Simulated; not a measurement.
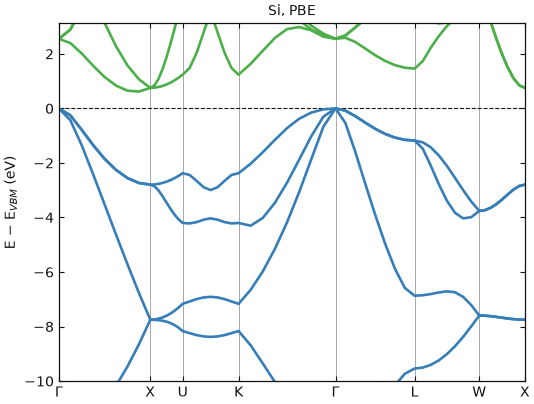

Band structure. Energies are counted from the top of the valence band. The path runs straight from each named point to the next.

Calculation on Si, space group Fd-3m (No. 227), 2 atoms in the cell.

Method: DFT, PBE, all-electron PAW with datasets made for the crystal, scalar-relativistic, no spin polarisation, 13×13×13 k mesh, Fermi-Dirac smearing of 0.05 eV.

Is there a gap? Give its size, its kind and where the band edges lie.

Answer. A semiconductor. The gap along this path is 0.62 eV and indirect, from the valence-band top at Γ to the conduction-band bottom between Γ and X; the smallest direct gap is 2.55 eV, at Γ.

What are the direct gaps at U, X and K?

Answer. The direct gaps are 3.61 eV at U, 3.55 eV at X and 3.61 eV at K.

Time and hardware: the run behind this (2 atoms in its input) needed 4.2 s (wall time) on one thread of Arm Neoverse V2, with a peak memory of 0.27 GiB. The host was shared, so the time is rough. The program was a development build.
